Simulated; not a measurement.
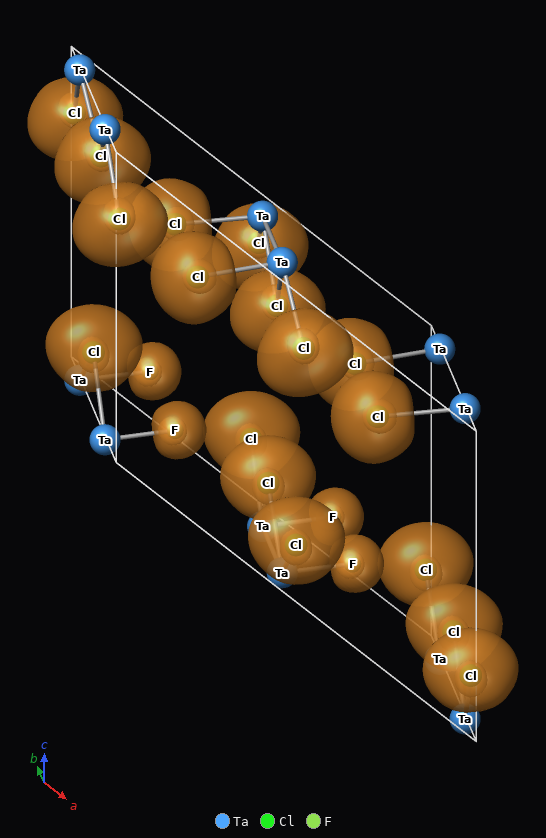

Figure 1: TaCl₃F. Isosurface of the ELF at 0.75 (orange), seen at an oblique angle. Only the valence region is drawn (cores and ρ < 0.01 e/Å³ removed). Sticks mark near contacts.

Space group Cm; a generated structure, not necessarily the stable one; changed on purpose from its base cell (volume × 0.97, shape and atoms relaxed).

Level of theory: DFT PBE, scalar-relativistic, plane waves, PAW.

In a PAW calculation such maps are meaningful between the atoms, not at the nuclei.

**Where are the electrons localised?**

At this value the surface marks out twelve regions wrapped around Cl (the valence shell of each) and four regions wrapped around F (the valence shell of each), counted in one cell of 20 atoms. Any copies at cell faces, edges or corners count once.

Values along some short contacts:
Ta–F (1.88 Å): the ELF peaks at about 0.75 in the valence shell of F, 0.5 Å from its nucleus, and drops to about 0.20 between the two atoms; no shared electron pair shows on this line. Ta–Cl (2.32 Å): the ELF peaks at about 0.85 in the valence shell of Cl, 0.8 Å from its nucleus, and is about 0.35 at the midpoint.

Timing: the PBE fixed-volume relaxation behind this (10 atoms in its input) needed 8.4 min of wall time on one thread of Arm Neoverse V1, with a peak memory of 0.8 GiB. Command: `dft run input.yaml --threads 1 --pin off --max-ram 2560MiB --backend cpu --events-out ev --progress --plain --runs-dir out`. The host was shared with other jobs. The program was a development build.
